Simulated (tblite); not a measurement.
```xyz
23
charge 0, multiplicity 1
C     3.4839   -0.4656    0.1226
C     2.4350   -0.4295   -0.9792
O     1.3521    0.4460   -0.6452
C     0.3862   -0.0570    0.1116
O     0.3621   -1.1661    0.5711
C    -0.6930    0.9991    0.3795
C    -0.4472    1.6639    1.7269
O    -1.9675    0.3632    0.4228
C    -2.2668   -0.3941   -0.6415
C    -3.5998   -1.0665   -0.4724
O    -1.5447   -0.4935   -1.5983
H     3.0530   -0.8727    1.0338
H     4.3122   -1.0965   -0.1867
H     3.8568    0.5361    0.3230
H     2.8468   -0.0249   -1.9056
H     2.0315   -1.4313   -1.1557
H    -0.6735    1.7286   -0.4394
H     0.5056    2.1855    1.7101
H    -0.4337    0.9074    2.5074
H    -1.2434    2.3730    1.9365
H    -3.5698   -1.6933    0.4153
H    -4.3726   -0.3145   -0.3331
H    -3.8180   -1.6704   -1.3475
```

Work out the structure from the coordinates.

Formula C7H12O4. SMILES: `CCOC(=O)[C@H](C)OC(C)=O`. It has no ring. Among its groups: ester. This geometry has C1 symmetry. Coordination: 5 C tetrahedral; 2 O bent; 2 C trigonal planar.

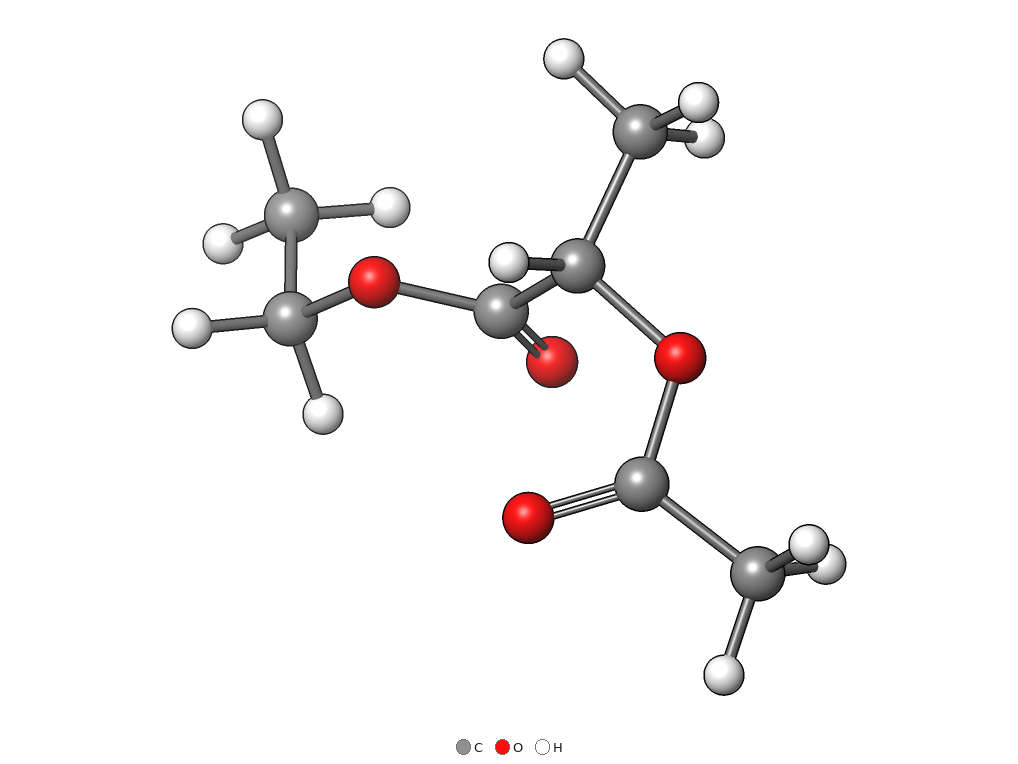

The picture comes from a calculation with tblite.
